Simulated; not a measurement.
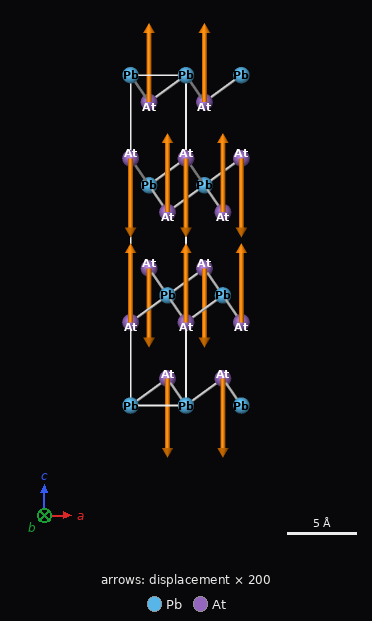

This is a relaxation of solid At₂Pb (built on the PbI2-type type). The starting structure is drawn; orange arrows show the displacements, 200 times their true length.

A ball-and-stick model of the conventional cell (3 times the calculation's cell), repeated 2 × 1 × 1 with one cell outlined, seen along the b axis. Lengths and directions refer to the drawn axes.

Case: volume × 1.020.

Theory: DFT PBEsol, scalar-relativistic, plane waves, PAW. Settings: plane-wave cutoff 600 eV; k-point mesh 6 × 6 × 6; occupations gaussian; smearing width 0.05 eV; no spin polarisation; cell relaxed at fixed volume; force threshold 0.01 eV/Å; at most 40 steps.

Question: What happened in the run?

Answer: The largest moves relative to the cell, 0.029 Å, are those of At atoms. Pb stays in place. The drawn cell changes at constant volume: a = b 4.649 → 4.647 Å (0.0 %), c 24.005 → 24.019 Å (+0.1 %). Among the contacts that change: At–Pb 3.322 → 3.305 Å. The space group stays R-3m (No. 166). Over 1 accepted move (2 points after the start) the energy falls by 0.8 meV per atom. Largest force component: 0.088 eV/Å at the start, 0.0031 eV/Å at the end. Pressure: −0.73 GPa at the start and −0.42 GPa at the end. At 1 point the geometry stayed and the basis and grid were re-selected for the new cell (energy shift of less than 0.05 meV per atom at most each time). The run took of the order of 100 core-seconds on a shared host.

Limits of the set-up: the cutoff lies below the recommended one.
